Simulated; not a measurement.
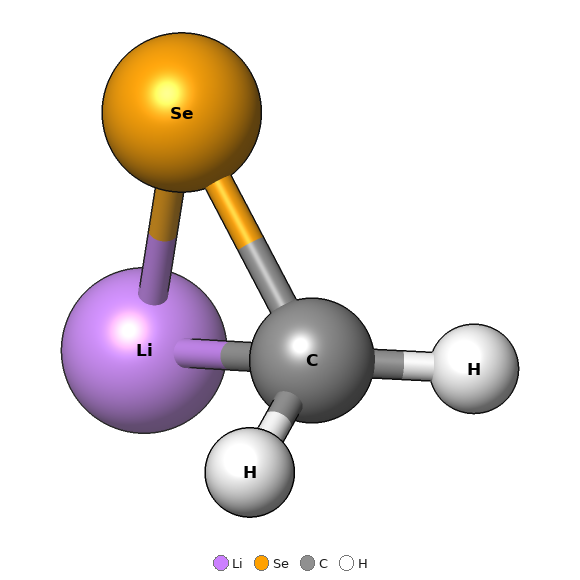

The picture comes from a calculation with the program.

The picture shows a molecular structure as a ball-and-stick model.

Charge 0, doublet.

> What is the molecular formula?

CH₂LiSe, 5 atoms: 1 carbon, 2 hydrogen, 1 lithium and 1 selenium.

> What is the point group of this geometry?

Cs.

> How many sets of symmetry-equivalent atoms are there?

4: 1 Li, 1 Se, 1 C, 2 H.

The PBE0-D4/def2-TZVP relaxation behind this (5 atoms in its input) took 32 s of wall time on 2 threads of Arm Neoverse V2. The host was shared, and the program was a development build.
